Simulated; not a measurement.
## Single-point calculation of CaZrN$_{2}$

System: CaZrN$_{2}$ (4 atoms in the cell).
Method: DFT, HSE06, plane waves, PAW, no spin polarisation (unnamed code).

The structure was built on a prototype by a generator; it need not be a known phase. The geometry comes from this level: r2SCAN.

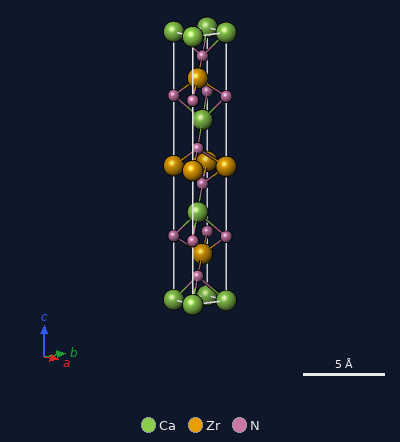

*The structure as given in the input (ball-and-stick view of the cell 3 times as large as that of the calculation, set on its symmetry axes, seen at an oblique angle). An atom can appear more than once, as a periodic image.*

### Input file
```yaml
crystal:
  lattice:
    - [1.6549609066, 0.9554921249, 5.5968682516]
    - [-1.6549609066, 0.9554921249, 5.5968682516]
    - [0.0, -1.9109842499, 5.5968682516]
  atoms:
    - { symbol: Ca, position: [1.0, 0.0, 0.0] }
    - { symbol: Zr, position: [0.5, 0.5, 0.5] }
    - { symbol: "N", position: [0.23826285, 0.23826285, 0.23826285] }
    - { symbol: "N", position: [0.76173715, 0.76173715, 0.76173715] }
kpoints:
  mp_grid: { grid: [6, 6, 6] }
  band_path:
    path:
      - [0.0, 0.0, 0.0]
      - [0.5, 0.5, 0.5]
      - [0.8139033335, 0.1860966665, 0.5]
      - [0.5, -0.1860966665, 0.1860966665]
      - [0.5, 0.0, 0.0]
      - [0.3430483333, -0.3430483333, 0.0]
      - [0.6569516667, 0.0, 0.3430483333]
      - [0.5, 0.0, 0.5]
      - [0.0, 0.5, 0.5]
    npoints: 1
hamiltonian:
  xc: hse06
scf:
  occupations: { method: fixed }
  n_extra_bands: 5
output:
  forces: true
  stress: true
  eigenvalues: true
```

Run on 4 threads of Arm Neoverse V1, 112 GiB of memory available, shared host.

Launched with:
```bash
dft run input.yaml --threads 4 --pin off --max-ram 3686MiB --backend cpu --events-out ev --progress --plain --runs-dir out
```

### Output
```
Warning: output.stress: scf.convergence.dr2_threshold = 1e-7 eV (the SCF's general default) is looser than the 4e-10 eV advised for a printed stress (1e-10 eV for each atom of the cell: 4). What an SCF threshold leaves in a stress goes as its square root, and in the free energy as the threshold itself, and one threshold admits the most on a small cell: of the crystals measured, under no hybrid functional and no lock of the moments, on runs that ended without the residual-converged pass, on stresses that held no estimate of that error, the worst erred by over 100 MPa in a component at 1e-7 eV an atom and by under 5 at 1e-10. Set scf.convergence.dr2_threshold to 4e-10 eV or tighter. The threshold is an SCF's pass mark: one that does not reach it within its budget of iterations ends unconverged, or closes short of it on a stop that the run arms, and scf.convergence.dr2_threshold's page says what that costs each kind of run
Warning: output.stress: scf.exx.energy_threshold = 1e-6 eV is looser than the 4e-8 eV advised for a stress under a hybrid functional (1e-8 eV for each atom of the cell: 4). Every SCF of the exchange loop can meet its threshold on dr2 while the loop round them stops early: no threshold on dr2 bounds what that leaves in the stress. Set scf.exx.energy_threshold to 4e-8 eV or tighter. The threshold is the loop's pass mark: a loop that does not reach it within its budget of cycles ends unconverged, and scf.exx.energy_threshold's page has the law
basis.fft_grid_basis auto: the FFT boxes are laid along the combinations [[1, 0, -1], [0, 1, -1], [0, 0, 1]] of the cell's own vectors, 3.310, 3.310 and 5.914 Å long. The dense box has 24×24×40 points. Along the cell's own vectors, as sized, it would have 40×40×40, 2.78 times as many. Of the 12 symmetry operations that the crystal satisfies within crystal.symmetry.tolerance (time reversal apart; of a slab, those that keep its plane) the dense box along the cell's own vectors carries 12, and the one as laid loses 8 of those. basis.fft_grid_basis: typed keeps the cell's own vectors: state it where this run's energies or levels are differenced outside the engine with another run's, or held beside a run that keeps those vectors.
scf.n_extra_bands = 5 over 16 filled bands (N_el = 32.0): the run solves 21 bands
Engine: dft, aarch64-unknown-linux-gnu
Pseudopotentials: kind: paw
Pseudopotential: Ca, paw, valence charge 10, recommended cutoff 420 eV (normal), Ca.paw
Pseudopotential: Zr, paw, valence charge 12, recommended cutoff 420 eV (normal), Zr.paw
Pseudopotential: N, paw, valence charge 5, recommended cutoff 420 eV (normal), N.paw
Functional definition: HSE06
  parameter a = 0.25
  parameter omega = 0.11/bohr
  exchange = pbe_x - a*pbe_x_sr(omega) + a*exact_x_sr(omega)
  correlation = pbe_c
davidson cushion auto → on  (no smearing: the cushion is to keep the highest requested band from converging to the state above it; pin scf.eigensolver.cushion to override)
Crystal: 4 atoms, lattice volume = 53.102 Å³
Basis set: ecut = 420 eV, 1051 PW (Γ), FFT grids on a1−a3, a2−a3, a3, exchange–correlation on 48×48×80 points (8 copies of the dense FFT grid, shifted against one another)
Bands: 21, of which v1, the nominal top of the filled ones, is band 16 counted from 1 (15 counted from 0)
Symmetry: 12 space group operations
Space group: R-3m (ITA 166), of the structure as read, at distance tolerance 3.8e-5 Å
k-points: 32 of 216
Non-local potential: Ca, projectors of the file, l = 0: 3, l = 1: 2, l = 2: 2
Non-local potential: Zr, projectors of the file, l = 0: 3, l = 1: 2, l = 2: 2, l = 3: 2
Non-local potential: N, projectors of the file, l = 0: 2, l = 1: 2, l = 2: 1
PAW form: soft (Blöchl's): semilocal exchange-correlation on the pseudo side does not see the compensation charge
PAW frozen core: Ca, regenerated for the run's functional, and the local potential with it (the file was generated under x = pbe(κ = 0.804, μ = 0.2195149727645171), c = pbe(β = 0.06672455060314922))
PAW frozen core: Zr, regenerated for the run's functional, and the local potential with it (the file was generated under x = pbe(κ = 0.804, μ = 0.2195149727645171), c = pbe(β = 0.06672455060314922))
PAW frozen core: N, regenerated for the run's functional, and the local potential with it (the file was generated under x = pbe(κ = 0.804, μ = 0.2195149727645171), c = pbe(β = 0.06672455060314922))
PAW one-centre angular grid: Ca, 110 points (default); XC on 64 Gauss nodes
PAW one-centre angular grid: Zr, 590 points (default); XC on 64 Gauss nodes
PAW one-centre angular grid: N, 110 points (default); XC on 64 Gauss nodes
Initial density: superposition of atomic densities (neutral atoms: chi_scale 0, normalization atom), corrected by the library's trained network
Initial wavefunctions: pseudopotential atomic-orbital guess
Functional: x = pbe(κ = 0.804, μ = 0.2195149727645171), c = pbe(β = 0.06672455060314922), warm-up for x = pbe(κ = 0.804, μ = 0.2195149727645171) + 0.25 (exact − pbe) at short range (hse, ω = 0.20786987370883472 Å⁻¹), c = pbe(β = 0.06672455060314922); HSE06 as pw.x's `hse` composes it (authors' and Libxc's form: `xc: wpbeh`)
SCF iter   1: F=—  HF=-6774.753018 eV  |F-HF|=—  |Δ(HF+E_count)|=         —  Δρ=1.70e-3  dr2=4.09e-3  ethr=1.77e-3  ⟨swp⟩=8.8  Hψ=3351  notcnv=0
preconditioner: auto → none  [insulator: Δε(μ)=0.460 eV  Ē_g=16.940 eV  n_scr=16 (ndim 8)  ℏωp=27.0 eV  f_vac=0.000]
SCF iter   2: F=—  HF=-6774.753656 eV  |F-HF|=—  |Δ(HF+E_count)|=   6.37e-4  Δρ=1.32e-3  dr2=3.14e-3  ethr=1.28e-5  ⟨swp⟩=5.3  Hψ=2379  notcnv=0  defer=5
iter 3 solved again at ethr=2.35e-7 eV; its pass at ethr=9.80e-6 eV (dr2=7.53e-5 eV) is discarded
SCF iter   3: F=—  HF=-6774.752963 eV  |F-HF|=—  |Δ(HF+E_count)|=   6.93e-4  Δρ=4.99e-4  dr2=7.72e-5  ethr=2.35e-7  ⟨swp⟩=4.0  Hψ=3510  notcnv=0  defer=2
SCF iter   4: F=—  HF=-6774.752996 eV  |F-HF|=—  |Δ(HF+E_count)|=   3.31e-5  Δρ=2.60e-4  dr2=3.43e-5  ethr=2.35e-7  ⟨swp⟩=3.0  Hψ=1842  notcnv=0
SCF iter   5: F=-6774.752995 eV  HF=-6774.752994 eV  |F-HF|=1.03e-6  |Δ(HF+E_count)|=   1.90e-6  Δρ=6.23e-5  dr2=9.19e-7  ethr=1.07e-7  ⟨swp⟩=3.1  Hψ=1751  notcnv=0  defer=1
SCF 1 stopped early in 5 iterations: F = -6774.752995 eV  dr2 = 9.19e-7
  greatest PAW one-centre occupation: 0.995 electrons in one spin orbital (limit 2), on the Ca atom at site 0 (counted from 0), in its partial waves of l = 0
Initial density: handed on by an earlier stage of this run
Initial wavefunctions: those handed on with the density
Functional: x = pbe(κ = 0.804, μ = 0.2195149727645171) + 0.25 (exact − pbe) at short range (hse, ω = 0.20786987370883472 Å⁻¹), c = pbe(β = 0.06672455060314922); HSE06 as pw.x's `hse` composes it (authors' and Libxc's form: `xc: wpbeh`)
Exchange kernel: α = 0.2500, screened, ω = 0.2079 Å⁻¹, Wigner–Seitz truncation, v(0) = 1045.2954 eV·Å³, q-mesh 6×6×6, nearest image of the exchange supercell L = 19.86 Å, pair-density grid 20×20×40, without the augmentation charges, whose exchange is taken in its separable form by FFT convolution over the k-point mesh (the finest that the files' search goes to), smooth part of the exact exchange by density-matrix convolution
Frozen-core exchange: fock
SCF iter   1: F=—  HF=-6777.782130 eV  |F-HF|=—  |Δ(HF+E_count)|=         —  Δρ=1.08e-2  dr2=1.07e-1  ethr=2.87e-8  ⟨swp⟩=10.4  Hψ=4965  notcnv=0
preconditioner: auto → none  [insulator: Δε(μ)=1.526 eV  Ē_g=15.428 eV  n_scr=16 (ndim 8)  ℏωp=23.9 eV  f_vac=0.000]
SCF iter   2: F=—  HF=-6777.759377 eV  |F-HF|=—  |Δ(HF+E_count)|=   2.28e-2  Δρ=9.31e-3  dr2=4.89e-2  ethr=2.87e-8  ⟨swp⟩=8.4  Hψ=4497  notcnv=0
SCF iter   3: F=—  HF=-6777.749349 eV  |F-HF|=—  |Δ(HF+E_count)|=   1.00e-2  Δρ=2.56e-3  dr2=4.97e-3  ethr=2.87e-8  ⟨swp⟩=7.6  Hψ=3910  notcnv=0
SCF iter   4: F=—  HF=-6777.767394 eV  |F-HF|=—  |Δ(HF+E_count)|=   1.80e-2  Δρ=1.90e-3  dr2=2.84e-3  ethr=2.87e-8  ⟨swp⟩=7.8  Hψ=3729  notcnv=0  defer=9
SCF iter   5: F=—  HF=-6777.766585 eV  |F-HF|=—  |Δ(HF+E_count)|=   8.09e-4  Δρ=3.90e-4  dr2=1.03e-4  ethr=2.87e-8  ⟨swp⟩=5.6  Hψ=3001  notcnv=0  defer=1
SCF iter   6: F=—  HF=-6777.766863 eV  |F-HF|=—  |Δ(HF+E_count)|=   2.78e-4  Δρ=2.54e-4  dr2=3.91e-5  ethr=2.87e-8  ⟨swp⟩=5.8  Hψ=2794  notcnv=0  defer=4
SCF iter   7: F=-6777.766852 eV  HF=-6777.766852 eV  |F-HF|=3.14e-7  |Δ(HF+E_count)|=   1.07e-5  Δρ=3.90e-5  dr2=1.57e-6  ethr=2.87e-8  ⟨swp⟩=4.0  Hψ=1900  notcnv=0  defer=2
SCF 2 stopped early in 7 iterations: F = -6777.766852 eV  dr2 = 1.57e-6
  Residual-converged pass: ⟨swp⟩=3.8  Hψ=1897  notcnv=0  max |occ|·‖R‖ = 6.6e-6 eV (tolerance 6.7e-6 eV)  dr2=1.57e-6  dr2_onsite=1.00e-7  max |Δocc| = 0.0e0
  greatest PAW one-centre occupation: 0.996 electrons in one spin orbital (limit 2), on the Ca atom at site 0 (counted from 0), in its partial waves of l = 0
hybrid outer 1: dexx = +2.114e-2 eV, tail = 2.53e-5 eV
Exchange kernel: α = 0.2500, screened, ω = 0.2079 Å⁻¹, Wigner–Seitz truncation, v(0) = 1045.2954 eV·Å³, q-mesh 6×6×6, nearest image of the exchange supercell L = 19.86 Å, pair-density grid 20×20×40, without the augmentation charges, whose exchange is taken in its separable form by FFT convolution over the k-point mesh (the finest that the files' search goes to), smooth part of the exact exchange by density-matrix convolution
Frozen-core exchange: fock
SCF iter   1: F=—  HF=-6777.766825 eV  |F-HF|=—  |Δ(HF+E_count)|=         —  Δρ=6.09e-5  dr2=2.29e-6  ethr=3.96e-7  ⟨swp⟩=5.0  Hψ=1871  notcnv=0
preconditioner: auto → none  [insulator: Δε(μ)=1.399 eV  Ē_g=15.336 eV  n_scr=16 (ndim 8)  ℏωp=23.9 eV  f_vac=0.000]
SCF iter   2: F=—  HF=-6777.766824 eV  |F-HF|=—  |Δ(HF+E_count)|=   5.19e-7  Δρ=1.74e-5  dr2=1.09e-7  ethr=6.86e-9  ⟨swp⟩=4.2  Hψ=1977  notcnv=0  defer=1
SCF iter   3: F=—  HF=-6777.766825 eV  |F-HF|=—  |Δ(HF+E_count)|=   3.14e-7  Δρ=6.67e-6  dr2=1.86e-8  ethr=2.59e-10  ⟨swp⟩=6.1  Hψ=2343  notcnv=0  defer=35
SCF iter   4: F=-6777.766825 eV  HF=-6777.766825 eV  |F-HF|=1.76e-10  |Δ(HF+E_count)|=   5.06e-9  Δρ=1.32e-6  dr2=8.51e-10  ethr=5.53e-11  ⟨swp⟩=4.0  Hψ=1847  notcnv=0  defer=2
SCF 3 converged in 4 iterations: F = -6777.766825 eV  dr2 = 8.51e-10
  Residual-converged pass: ⟨swp⟩=3.0  Hψ=1837  notcnv=0  max |occ|·‖R‖ = 6.1e-7 eV (tolerance 6.3e-7 eV)  dr2=8.76e-10  dr2_onsite=1.56e-10  max |Δocc| = 0.0e0
```

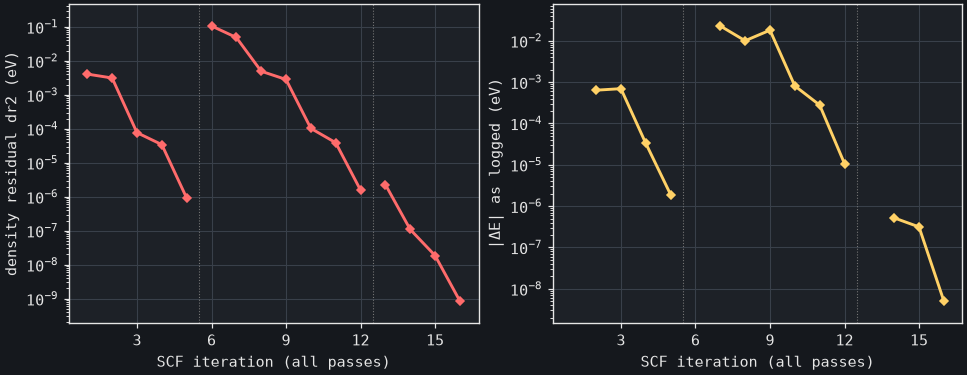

*Convergence of the self-consistent field: density residual dr2 and size of the energy change against the SCF iteration. The run starts with a semilocal functional; after that each stretch between dotted lines is one SCF of the hybrid functional between two exact rebuilds of the exchange operator by the outer loop. Early passes are stopped at a loose threshold.*

The passes take 5, 7 and 4 iterations.

```
hybrid outer 2: dexx = +5.067e-7 eV, tail = 9.16e-9 eV, Δε = 2.50e-3 eV (about 4.99e-5 eV left of the loop's levels), ΔF = 4.63e-3 eV/Å (tail 4.36e-4)
the search or the solves at the SCF's close seem to have found levels that the self-consistency loop had missed (the run counts 2). By its estimate they hold under 1e-12 electrons; where the run keeps them, the occupations were computed again with them
NSCF: frozen V_eff on 9 k-points
hybrid SCF converged: 2 outer / 11 inner (+5 warm-up), last move |dexx| = 5.07e-7 eV, tail = 9.16e-9 eV
Stability not checked: this state was not tested for a lower state beside it, because the functional holds exact exchange (a hybrid, or Hartree-Fock), whose exchange loop this test does not read (fock_operator; see scf.lower_state_search)
Free energy (F): -6777.766825 eV
Frozen-core exchange: fock
Harris-Foulkes:  -6777.766825 eV  (|F-HF|=1.76e-10)
Internal energy: -6777.766825 eV  (E = F + TS)
E sigma→0 (E₀):  -6777.766825 eV
Fermi energy:    11.374399 eV
--- Per-component energies (eV) ---
  E_band       = -204.107377
  E_kinetic    = 876.030172
  E_local      = -1471.413174  (includes V_loc(G=0)·N_el)
  E_nonlocal   = 227.303593
  E_hartree    = 461.064475
  E_xc         = -339.456259
  E_vxc        = -413.869961  (∫ρ·V_xc dr)
  E_exx        = -87.278591  (= α·E_x^exact, valence–valence)
  E_paw        = -4064.062085  (= ΣΔE_a)
  E_vpaw       = -169.729937  (= ΣTr[D̂ρ^β])
  E_aug_tail   = 0.000197  (compensation charges beyond the density's cutoff)
  E_ewald      = -2379.364536
  E_core_change = -0.590618  (= ΣΔE_core)
  E_smearing   = -0.000000  (= −TS)
  E_closure    = 0.000001  (closes the sum)
  Σ components = -6777.766825   (vs F -6777.766825, Δ=0.00e0)
--- Forces (eV/Å), atoms counted from 1 ---
  atom   1  Ca     0.00000000     0.00000000     0.00000000
  atom   2  Zr    -0.00000000     0.00000000    -0.00000000
  atom   3  N      0.00000000     0.00000000    -0.17202504
  atom   4  N      0.00000000    -0.00000000     0.17202504
  max |Σ_I F_I| component: 2.78e-17 eV/Å
--- Stress (GPa, compression-positive) ---
       -1.749491       0.000000       0.000000
        0.000000      -1.749491      -0.000000
        0.000000      -0.000000      -1.322944
  P = ⅓ Tr σ = -1.6073 GPa (-16.073 kbar)
--- Band table (eV; the first three rows and the last of 32) ---
  k-point 0: bands = ["-39.9187", "-30.5004", "-16.8005", "-16.2430", "-16.2430", "-10.2242", "-9.8540", "-9.8540", "-3.6886", "-1.5420", "6.3584", "8.1577", "8.1577", "11.0935", "11.3744", "11.3744", "15.1594", "15.1594", "15.5627", "17.1146", "17.8755"]
  k-point 1: bands = ["-39.8988", "-30.4786", "-16.7476", "-16.4605", "-16.2860", "-10.1831", "-10.0470", "-9.8903", "-3.2345", "-1.8435", "6.9288", "8.1687", "8.4131", "9.7242", "10.7830", "10.8651", "14.9703", "16.0687", "16.2845", "17.4012", "17.9362"]
  k-point 2: bands = ["-39.8586", "-30.4346", "-16.8736", "-16.6355", "-16.3704", "-10.4100", "-10.0893", "-9.9620", "-2.6036", "-2.1126", "7.4879", "7.8847", "8.7012", "8.7445", "10.1707", "10.2188", "14.6116", "16.5077", "17.2760", "17.4056", "19.1183"]
  k-point 31: bands = ["-39.9186", "-30.5014", "-16.7820", "-16.2430", "-16.2430", "-10.3099", "-9.8544", "-9.8544", "-3.1081", "-2.1687", "7.6653", "8.3951", "8.3951", "9.0632", "10.7866", "10.7866", "15.4880", "15.4880", "16.1616", "16.6331", "18.5836"]
```

### File bands.tsv
```
# k_distance	band_0	band_1	band_2	band_3	band_4	band_5	band_6	band_7	band_8	band_9	band_10	band_11	band_12	band_13	band_14	band_15	band_16	band_17	band_18	band_19	band_20
# fermi_ev = 11.374399
# lock_threshold_ev = 1e-6
# [0, 0, 0] at k_distance = 0.000000
# [0.5, 0.5, 0.5] at k_distance = 0.561313
# [0.8139033335, 0.1860966665, 0.5] at k_distance = 1.753071
# [0.5, -0.1860966665, 0.1860966665] at k_distance = 2.148490
# [0.5, 0, 0] at k_distance = 2.855021
# [0.3430483333, -0.3430483333, 0] at k_distance = 3.533324
# [0.6569516667, 0, 0.3430483333] at k_distance = 3.912946
# [0.5, 0, 0.5] at k_distance = 4.508825
# [0, 0.5, 0.5] at k_distance = 6.407114
# levels_relative_to = fermi_ev
# free_energy_ev = -6777.766825
# largest_residual_norms_ev = 4.313e-4 3.766e-4 1.819e-4 1.963e-4 2.105e-4 2.998e-4 3.069e-4 3.429e-4 5.829e-4 1.768e-4 9.143e-4 3.852e-3 2.907e-3 2.655e-3 2.587e-3 2.364e-3 9.423e-4 2.361e-3 1.633e-3 2.064e-3 2.031e-3
0.000000	-51.293091	-41.874827	-28.174930	-27.617416	-27.617416	-21.598629	-21.228419	-21.228419	-15.063047	-12.916398	-5.016003	-3.216665	-3.216665	-0.280902	0.000000	0.000000	3.784957	3.784957	4.188286	5.740194	6.501135
0.561313	-51.293008	-41.875755	-28.156415	-27.617426	-27.617426	-21.684322	-21.228783	-21.228783	-14.482524	-13.543141	-3.709148	-2.979296	-2.979296	-2.311188	-0.587802	-0.587802	4.113601	4.113601	4.787208	5.258677	7.209240
1.753071	-51.203195	-41.776078	-28.232466	-28.132361	-27.936482	-21.750807	-21.671133	-21.377195	-13.649688	-13.556876	-3.702085	-3.417911	-3.035442	-2.201611	-2.143790	-1.663133	3.874293	4.997492	5.739587	7.272464	7.946406
2.148490	-51.203195	-41.776078	-28.232466	-28.132361	-27.936482	-21.750807	-21.671133	-21.377195	-13.649688	-13.556876	-3.702085	-3.417911	-3.035442	-2.201611	-2.143790	-1.663133	3.874293	4.997492	5.739587	7.272464	7.946406
2.855021	-51.212800	-41.786782	-28.440808	-27.955095	-27.786297	-21.955330	-21.414220	-21.371750	-14.021798	-13.267685	-4.377072	-2.990959	-2.624275	-2.612606	-1.834965	-1.191086	3.169749	4.553888	6.327157	6.469740	8.865259
3.533324	-51.202822	-41.775666	-28.211811	-28.157396	-27.935593	-21.732873	-21.694059	-21.376727	-13.650329	-13.549071	-3.741420	-3.293254	-3.130247	-2.217968	-2.135779	-1.671472	3.948350	5.356802	5.402014	7.164609	7.973202
3.912946	-51.202822	-41.775666	-28.211811	-28.157396	-27.935593	-21.732873	-21.694059	-21.376727	-13.650329	-13.549071	-3.741420	-3.293254	-3.130247	-2.217968	-2.135779	-1.671472	3.948350	5.356802	5.402014	7.164609	7.973202
4.508825	-51.212793	-41.786595	-28.446007	-27.960986	-27.786816	-21.928665	-21.392401	-21.368644	-14.353997	-12.906697	-5.120690	-2.939645	-2.810103	-2.484215	-0.759982	-0.735175	1.399191	6.348903	6.364611	7.185049	7.916277
6.407114	-51.212793	-41.786595	-28.446007	-27.960986	-27.786816	-21.928665	-21.392401	-21.368644	-14.353997	-12.906697	-5.120690	-2.939645	-2.810103	-2.484215	-0.759982	-0.735175	1.399191	6.348903	6.364611	7.185049	7.916277
```

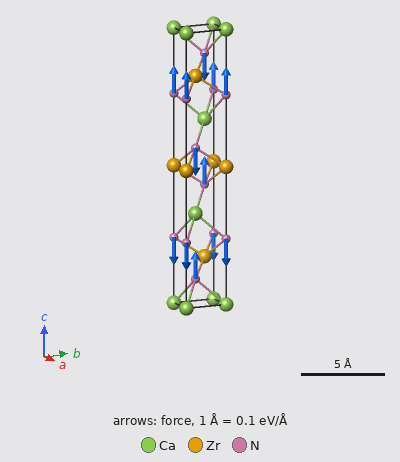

*Forces on the atoms as blue arrows (ball-and-stick view of the cell 3 times as large as that of the calculation, set on its symmetry axes, seen slightly off an axis).*

The largest act on N3, N4 (0.17 eV/Å). Atoms are counted from 1 in the order of the input and aren't labelled in the picture. The geometry is not a stationary point of this energy.

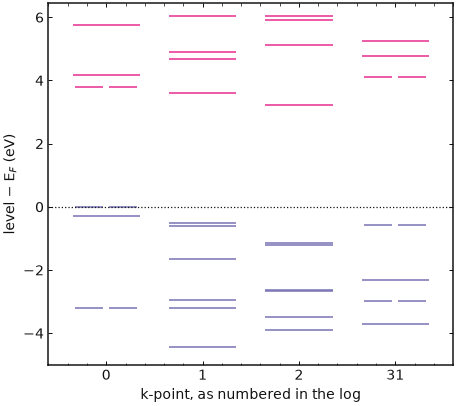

*Kohn–Sham levels near the Fermi level (dotted) at the few k-points that the log prints; levels within 0.02 eV of each other stand side by side.*

Among these points the highest filled and lowest empty levels are 3.24 eV apart; the gap on the full mesh, 1.40 eV, has an edge at a point that isn't printed.

### Key numbers

```csv
quantity,value
outcome,converged
space group (tolerance 0.01 Å),R-3m (166)
electrons treated,32
free energy,−6777.7668 eV
Fermi energy,11.374 eV
gap on the k-point mesh,1.40 eV
pressure,−1.61 GPa
largest force (length of the vector),0.172 eV/Å
wall time,90 s (CPU time 5.3 min)
peak memory,2.1 GiB
```

### Notes

The program warns: the exchange loop's threshold is looser than advised for the stress; the SCF threshold is looser than advised for the printed stress.
